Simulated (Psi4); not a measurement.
**Run report: Si$_{4}$H$_{10}$ (charge +1), energy and gradient calculation**

System: Si$_{4}$H$_{10}$, charge +1, multiplicity 2.
Method: revPBE/6-31G*, UKS (Psi4 1.11).

The run did not end well. The geometry is that of the parent species in another charge or spin state. The geometry comes from this level: PBE0-D4/def2-TZVP.

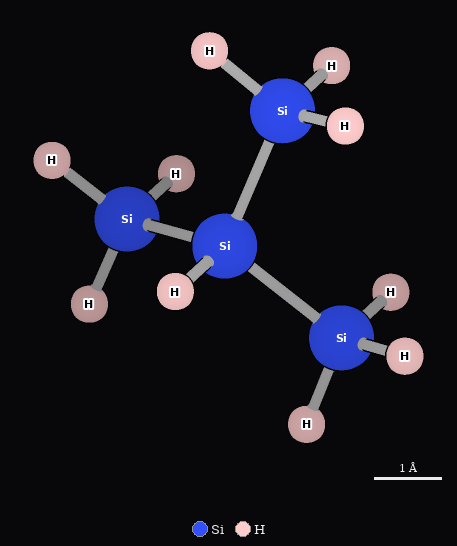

*The structure as given in the input (ball-and-stick view, seen at a tilt).*

Bond lengths as drawn: H–Si 1.49 Å and Si–Si 2.34 Å.

## Input (run.py)
```python
import numpy as np
from ase.calculators.psi4 import Psi4
from ase.io import read

atoms = read('h10si4.xyz')
calc = Psi4(atoms=atoms, method='revpbe', basis='6-31G*', memory='2200MB', num_threads=1, charge=1, multiplicity=2, label='h10si4', reference='uks')
calc.psi4.set_options({'puream': True, 'e_convergence': 1e-09, 'd_convergence': 1e-08, 'scf_type': 'pk', 'dft_radial_points': 99, 'dft_spherical_points': 590, 'maxiter': 100})
atoms.calc = calc

forces = atoms.get_forces()
print(f'energy: {atoms.get_potential_energy():.6f} eV')
print('forces / eV A^-1')
print(np.round(forces, 5))
```

## File h10si4.xyz
```
14
H10Si4
Si    -1.586600     0.449770    -1.468220
Si    -0.437700    -0.033320     0.509060
Si     1.124000     1.651140     0.941090
Si     0.660040    -2.085920     0.297480
H     -2.588800    -0.607930    -1.768740
H     -2.287510     1.758070    -1.365710
H     -0.615640     0.517850    -2.593590
H     -1.409520    -0.107160     1.639330
H      2.091010     1.722300    -0.187470
H      1.875310     1.366450     2.193260
H      0.452630     2.971990     1.075490
H      1.404530    -2.417500     1.542160
H      1.628750    -2.008150    -0.829180
H     -0.310500    -3.177580     0.015050
```

Run on 1 thread of Intel Xeon (Granite Rapids), 32 GiB of memory available, shared host.

Command:
```bash
python run.py
```

## Log
```
gradient() will perform analytic gradient computation.

   => Loading Basis Set <=

    Name: 6-31G*
    Role: ORBITAL
    Keyword: BASIS

         ---------------------------------------------------------
                                   SCF
                              UKS Reference
                        1 Threads,   2098 MiB Core
         ---------------------------------------------------------

  ==> Geometry <==

    Molecular point group: c1
    Full point group: C1

    Geometry (in Angstrom), charge = 1, multiplicity = 2:

       Center              X                  Y                   Z               Mass
    ------------   -----------------  -----------------  -----------------  -----------------
         SI          -1.533482440283     0.453822380837    -1.529993067554    27.976926534650
         SI          -0.384582440283    -0.029267619163     0.447286932446    27.976926534650
         SI           1.177117559717     1.655192380837     0.879316932446    27.976926534650
         SI           0.713157559717    -2.081867619163     0.235706932446    27.976926534650
         H           -2.535682440283    -0.603877619163    -1.830513067554     1.007825032230
         H           -2.234392440283     1.762122380837    -1.427483067554     1.007825032230
         H           -0.562522440283     0.521902380837    -2.655363067554     1.007825032230
         H           -1.356402440283    -0.103107619163     1.577556932446     1.007825032230
         H            2.144127559717     1.726352380837    -0.249243067554     1.007825032230
         H            1.928427559717     1.370502380837     2.131486932446     1.007825032230
         H            0.505747559717     2.976042380837     1.013716932446     1.007825032230
         H            1.457647559717    -2.413447619163     1.480386932446     1.007825032230
         H            1.681867559717    -2.004097619163    -0.890953067554     1.007825032230
         H           -0.257382440283    -3.173527619163    -0.046723067554     1.007825032230

  Running in c1 symmetry.

  Rotational constants: A =      0.06296  B =      0.06295  C =      0.03484 [cm^-1]
  Rotational constants: A =   1887.35063  B =   1887.27211  C =   1044.61722 [MHz]
  Nuclear repulsion =  328.836297667382325

  Charge       = 1
  Multiplicity = 2
  Electrons    = 65
  Nalpha       = 33
  Nbeta        = 32

  ==> Algorithm <==

  SCF Algorithm Type is PK.
  DIIS enabled.
  MOM disabled.
  Fractional occupation disabled.
  Guess Type is SAD.
  Energy threshold   = 1.00e-09
  Density threshold  = 1.00e-08
  Integral threshold = 1.00e-12

  ==> Primary Basis <==

  Basis Set: 6-31G*
    Blend: 6-31G*
    Number of shells: 52
    Number of basis functions: 92
    Number of Cartesian functions: 96
    Spherical Harmonics?: true
    Max angular momentum: 2

  ==> DFT Potential <==

   => LibXC <=

    Version 7.1.2

   => Composite Functional: REVPBE <=

    revPBE GGA Exchange-Correlation Functional

    Deriv               =              1
    GGA                 =           TRUE
    Meta                =          FALSE

    Exchange Hybrid     =          FALSE
    MP2 Hybrid          =          FALSE

   => Exchange Functionals <=

    1.0000   XC_GGA_X_PBE_R

   => Correlation Functionals <=

    1.0000     XC_GGA_C_PBE

   => LibXC Density Thresholds  <==

    XC_GGA_C_PBE:  1.00E-12
    XC_GGA_X_PBE_R:  1.00E-15

   => Molecular Quadrature <=

    Radial Scheme          =       TREUTLER
    Pruning Scheme         =           NONE
    Nuclear Scheme         =       TREUTLER

    Blocking Scheme        =         OCTREE
    BS radius alpha        =              1
    Pruning alpha          =              1
    Radial Points          =             99
    Spherical Points       =            590
    Total Points           =         768639
    Total Blocks           =           5354
    Max Points             =            256
    Max Functions          =             89
    Weights Tolerance      =       1.00E-15

  ==> Integral Setup <==

  Using in-core PK algorithm.
   Calculation information:
      Number of atoms:                  14
      Number of AO shells:              52
      Number of primitives:            148
      Number of atomic orbitals:        96
      Number of basis functions:        92

      Integral cutoff                 1.00e-12
      Number of threads:                 1

  Performing in-core PK
  Using 18305562 doubles for integral storage.
  We computed 768521 shell quartets total.
  Whereas there are 950131 unique shell quartets.

  ==> DiskJK: Disk-Based J/K Matrices <==

    J tasked:                  Yes
    K tasked:                   No
    wK tasked:                  No
    Memory [MiB]:              546
    Schwarz Cutoff:          1E-12

  Cached 50.0% of DFT collocation blocks in 0.753 [GiB].

  Minimum eigenvalue in the overlap matrix is 4.5883137122E-03.
  Reciprocal condition number of the overlap matrix is 9.6757306947E-04.
    Using symmetric orthogonalization.

  ==> Pre-Iterations <==

  SCF Guess: Superposition of Atomic Densities via on-the-fly atomic UHF (no occupation information).

   -------------------------
    Irrep   Nso     Nmo
   -------------------------
     A         92      92
   -------------------------
    Total      92      92
   -------------------------

  ==> Iterations <==

                        Total Energy        Delta E     RMS |[F,P]|

   @UKS iter SAD: -1163.04007294139842   -1.16304e+03   0.00000e+00
   @UKS iter   1: -1163.23251403934887   -1.92441e-01   2.89553e-03 ADIIS/DIIS
   @UKS iter   2: -1163.23254446811848   -3.04288e-05   2.78448e-03 ADIIS/DIIS
   @UKS iter   3: -1163.27331757894899   -4.07731e-02   1.66241e-03 ADIIS/DIIS
   @UKS iter   4: -1163.29010636277962   -1.67888e-02   9.64677e-04 ADIIS/DIIS
   @UKS iter   5: -1163.29296515705050   -2.85879e-03   7.87249e-04 ADIIS/DIIS
   @UKS iter   6: -1163.29354191613265   -5.76759e-04   7.57662e-04 ADIIS/DIIS
   @UKS iter   7: -1163.29315494537809    3.86971e-04   7.80775e-04 ADIIS/DIIS
   @UKS iter   8: -1163.29525433383083   -2.09939e-03   6.47824e-04 ADIIS/DIIS
   @UKS iter   9: -1163.29524515018079    9.18365e-06   6.48619e-04 ADIIS/DIIS
[... 81 lines of further cycles ...]
   @UKS iter  91: -1163.29353578178757    2.66289e-04   7.59795e-04 ADIIS/DIIS
   @UKS iter  92: -1163.29341631088505    1.19471e-04   7.67441e-04 ADIIS/DIIS
   @UKS iter  93: -1163.29240619339407    1.01012e-03   8.33296e-04 ADIIS/DIIS
   @UKS iter  94: -1163.29277755261000   -3.71359e-04   8.12094e-04 ADIIS/DIIS
   @UKS iter  95: -1163.29343626527407   -6.58713e-04   7.66310e-04 ADIIS/DIIS
   @UKS iter  96: -1163.29525652620873   -1.82026e-03   6.44798e-04 ADIIS/DIIS
   @UKS iter  97: -1163.29502765901611    2.28867e-04   6.64649e-04 ADIIS/DIIS
   @UKS iter  98: -1163.29453226906594    4.95390e-04   6.87926e-04 ADIIS/DIIS
   @UKS iter  99: -1163.29337478705747    1.15748e-03   7.63920e-04 ADIIS/DIIS
   @UKS iter 100: -1163.29302126782682    3.53519e-04   7.82574e-04 ADIIS/DIIS

PsiException: Could not converge SCF iterations in 100 iterations.

  Failed to converge.
```

## Standard output
```
psi4.driver.p4util.exceptions.SCFConvergenceError: Could not converge SCF iterations in 100 iterations.
```

## What the run reported

| quantity | value |
| --- | --- |
| outcome | not converged |
| wall time | 3.6 min |
| peak memory | 1.2 GiB |

## Diagnosis

The run did not converge: “psi4.driver.p4util.exceptions.SCFConvergenceError: Could not converge SCF iterations in 100 iterations.” Its last values are not results.
